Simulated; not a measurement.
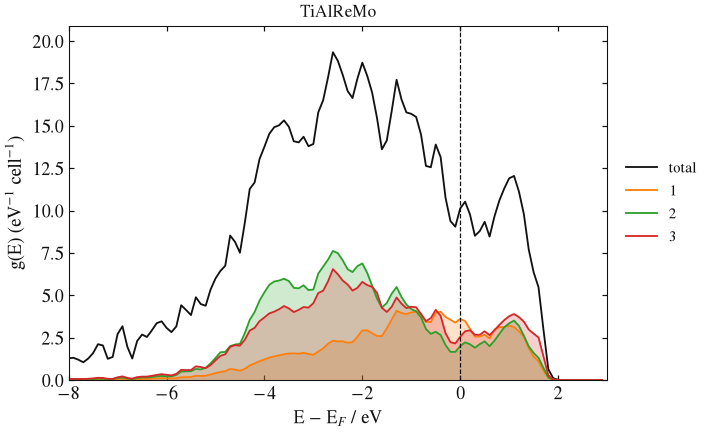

Density of states. Energies are counted from the Fermi level. The partial curves are projected on Löwdin-orthogonalised atomic shells.

Calculation on TiAlReMo, space group P1, 16 atoms in the cell; a = 6.40 Å, b = 5.42 Å, c = 8.74 Å, α = 90.00°, β = 90.00°, γ = 125.85°.

DFT PBE, scalar-relativistic, plane waves, PAW, no spin polarisation, 7×8×4 k mesh, 420 eV cutoff, Gaussian smearing of 0.1 eV.

Q: The numbered curves are projections. Which is which? The candidates: Mo 4d, Re 5d, Ti 3d.

A: 1 is Ti 3d; 2 is Re 5d; 3 is Mo 4d.

Q: What is the density of states at the Fermi level?

A: It is a metal. The density of states at the Fermi level is about 9.8 per eV and cell (mean within 0.25 eV), or 0.61 per atom.

The structure was built from a prototype or by substitution, so it need not be a known phase. Spin-orbit coupling is left out, which matters for Re.

Timing: the PBE single point behind this (16 atoms in its input) took 2.2 min (wall time) on 4 threads of Arm Neoverse V2, with a peak memory of 2.1 GiB. The host was shared, so the time is rough. The program was a development build.
